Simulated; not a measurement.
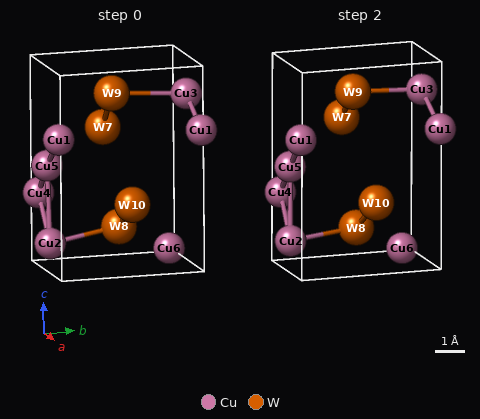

The structure of a crystal of Cu$_{3}$W$_{2}$ (a generated structure, set up in P1) (coarse preliminary run) before (left) and after (right) a relaxation, at one scale.

A ball-and-stick model of the cell of the calculation, seen slightly off an axis.

All numbers below come from DFT PBE, scalar-relativistic, plane waves, PAW.

Input
```yaml
crystal:
  lattice:
    - [-4.1632559777, 0.0720951197, 0.002286141]
    - [0.0027223357, -0.052958192, -5.1596053683]
    - [0.1248724103, -7.2727893065, -0.0770291533]
  atoms:
    - { symbol: Cu, position: [0.9730121178, 0.9928936389, 0.6861877979] }
    - { symbol: Cu, position: [0.5003296193, 1.0255007077, 0.1325175228] }
    - { symbol: Cu, position: [0.5488226188, 0.9767993395, 0.8216406396] }
    - { symbol: Cu, position: [1.027548466, 1.0456564238, 0.3305714117] }
    - { symbol: Cu, position: [0.4764429684, 0.0134183754, 0.509129423] }
    - { symbol: Cu, position: [0.0179012793, -0.0407761439, 0.0160126343] }
    - { symbol: W, position: [1.0256459119, 0.4996722986, 0.6281278548] }
    - { symbol: W, position: [0.4565581692, 0.517117638, 0.1871138852] }
    - { symbol: W, position: [0.5161211472, 0.4610504798, 0.844093403] }
    - { symbol: W, position: [0.9576177022, 0.5086672422, 0.3446054278] }
basis:
  ecutwfc: 420
kpoints:
  mp_grid: { grid: [6, 4, 4] }
hamiltonian:
  xc: pbe
scf:
  occupations: { method: gaussian, width: 0.2 }
  lower_state_search: "off"
output:
  forces: true
  stress: true
  eigenvalues: true
relax:
  adjacent_minimum: "off"
  f_tol: 0.025
  max_steps: 60
  cell: { stress_tol: 0.25 }
```

Command:
```bash
dft run input.yaml --threads 1 --pin off --max-ram 2560MiB --backend cpu --events-out ev --progress --plain --runs-dir out
```

Question: Describe what moved and what it gained.

Answer: The run was cut off at its time limit before the relaxation converged, so the last structure is only a point on the way. The energy falls by 345 meV per atom in 2 geometry steps. Largest force component: 11 eV/Å at the start, 1 eV/Å at the end. Pressure: 13.55 GPa at the start and 2.92 GPa at the end. The atom that moves furthest relative to the cell is W7 (0.28 Å along [0 −1 3]). By element the largest moves are W 0.28 Å, Cu 0.16 Å. Cell: a 4.164 → 4.237 Å (+1.8 %), b 5.160 → 5.051 Å (−2.1 %), c 7.274 → 7.356 Å (+1.1 %), α 88.8° → 87.6°, β 92.0° → 90.9°, γ 90.1° → 90.7°. Volume +0.7 %. Some distances before and after: W7–W10 2.072 → 2.455 Å, Cu6–W8 3.134 → 2.902 Å, Cu1–Cu3 2.053 → 2.272 Å, Cu4–W10 2.786 → 2.578 Å. Bond angles that change, for instance: Cu1–W7–Cu1 158.8° → 173.1°, W7–W9–W7 105.6° → 117.9°, Cu1–W7–W10 98.7° → 86.5°. The space group stays P1 (No. 1). Cost: 9.3 min on 1 thread of Intel(R) Xeon(R) Processor @ 2.50GHz (Skylake/Cascade Lake) (shared host), peak memory 0.85 GiB.
